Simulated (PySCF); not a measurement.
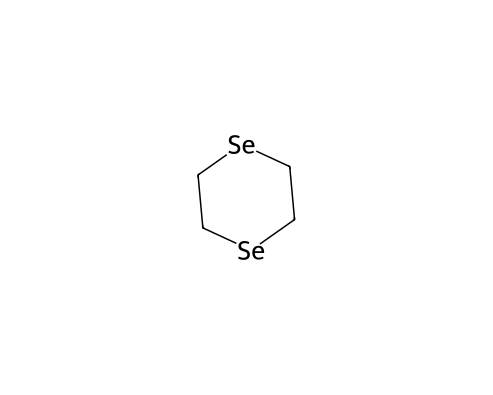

The computed structure is the end point of a GFN2-xTB optimisation. No frequency run is at hand to confirm it as a minimum. Properties computed with B3LYP/def2-SVPD, gas phase (PySCF 2.14.0). Excitations: vertical, linear response.

Question: Give the LUMO energy (Kohn–Sham orbital) at this level.

Answer: −0.31 eV.

Question: Give the lowest vertical singlet excitation at this level.

Answer: 4.58 eV.

Question: What is the mean static polarisability?

Answer: 101.9 bohr³.

Question: Give the brightest of the 8 lowest singlets at this level.

Answer: 5.64 eV.

The geometry is semi-empirical. Around Se such bond lengths and angles can be off by a tenth of an ångström or more and by several degrees, and values that hang on the shape move with them.

Run time: the TDDFT B3LYP/def2-SVPD run behind this (14 atoms in its input) took 2 min of wall time on one thread of Intel Xeon at 2.5 GHz, with a peak memory of 0.91 GiB. The host was shared with other jobs.
